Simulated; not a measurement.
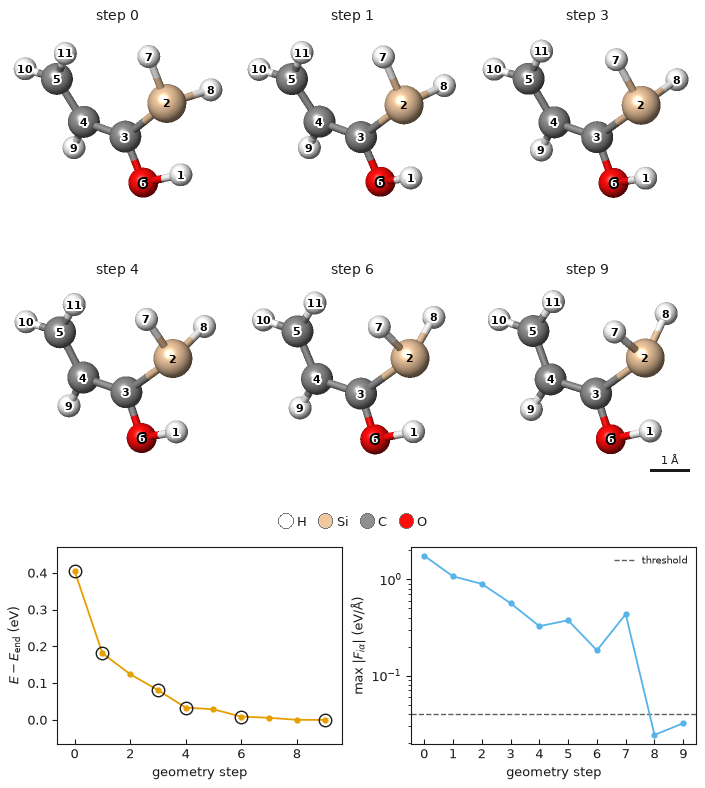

Frames of a constrained relaxation of C₃H₆OSi, marked on the history of the run. A ball-and-stick model, seen at a tilt.

The reaction that was planned forms H1–O6 and breaks H1–Si2 (atoms numbered from 1 in input order).

The calculation used an electronic-structure code, RKS PBE0-D4/def2-SVP. Set-up: held fixed: the distance between atoms 1 (H) and 6 (O), the distance between atoms 1 (H) and 2 (Si), counting from 1; force threshold 0.04 eV/Å; at most 150 steps.

Question: Describe the path.

Answer: Over 9 geometry steps the energy falls by 0.406 eV. The largest force component left free by the constraints goes from 1.8 to 0.032 eV/Å. H8 moves most after the best rigid fit: 0.88 Å. Largest moves by element: H 0.88 Å, Si 0.24 Å, C 0.21 Å, O 0.10 Å. Among the contacts that change: Si2–C3 1.863 → 1.968 Å, Si2–H7 1.464 → 1.511 Å, Si2–H8 1.467 → 1.511 Å, C3–O6 1.295 → 1.255 Å. Among the angles between lasting bonds that change: C3–Si2–H7 119.7° → 106.9°, C3–Si2–H8 100.9° → 106.7°, H7–Si2–H8 107.6° → 103.0°. Among other motions, groups turn about Si2–C3 by about 40°. Cost: 21 s on 4 threads of Intel Xeon Platinum 8488C, on a shared host. From step 0 to 1: H1 moves most (0.20 Å), energy −0.225 eV. From step 1 to 3: H8 moves most (0.17 Å), energy −0.100 eV. From step 3 to 4: H atoms move most (0.20 Å), energy −0.048 eV. From step 4 to 6: H8 moves most (0.28 Å), energy −0.024 eV. From step 6 to 9: H atoms move most (0.16 Å), energy −0.009 eV.

```csv
step,"E − E(0), eV","largest force component, eV/Å"
0,0.0000,1.7635
1,-0.2246,1.0767
2,-0.2815,0.8992
3,-0.3249,0.5659
4,-0.3725,0.3266
5,-0.3773,0.3754
6,-0.3970,0.1830
7,-0.4003,0.4345
8,-0.4058,0.0242
9,-0.4061,0.0319
```
